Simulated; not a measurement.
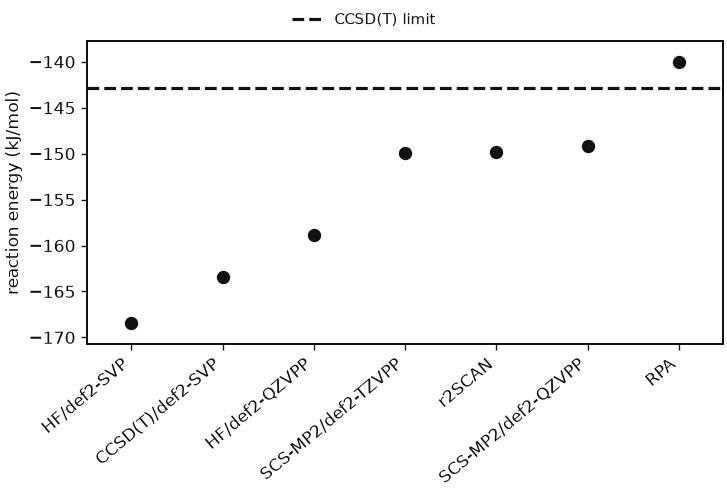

Electronic reaction energy of GaBH₄O (O[BH][GaH2]) + CH₅N (CN) → CH₆BNO (CNBO) + GaH₃ ([GaH3]) (SMILES in brackets) at several levels (functionals in def2-TZVPP unless a basis is named), isolated molecules at PBE0-D4 triple-zeta geometries, minima by their frequencies, no zero-point or thermal terms. The line is frozen-core CCSD(T) at the basis limit (MP2 extrapolated from triple and quadruple zeta, plus CCSD(T) less MP2 in a smaller set). RPA holds a correlation term that converges slowly with the basis, so part of the distance to the limit is basis error. The distance of HF/def2-SVP, CCSD(T)/def2-SVP, SCS-MP2/def2-TZVPP and SCS-MP2/def2-QZVPP to the limit includes basis error.

What range do the values span, the line included?

From −168.5 kJ/mol (HF/def2-SVP) to −140.0 kJ/mol (RPA).

What do zero-point energy and temperature add?

Zero-point change −6.5 kJ/mol; at 298.15 K and 1 bar the CCSD(T) limit plus thermal terms gives an enthalpy of reaction of −150.1 and a free energy of −141.1 kJ/mol (harmonic PBE0-D4 modes, ideal gas).

Note: no scalar relativity up to krypton; outer-core shells are correlated without core-valence functions, which makes the correlated values less sure; one conformer of each flexible molecule.
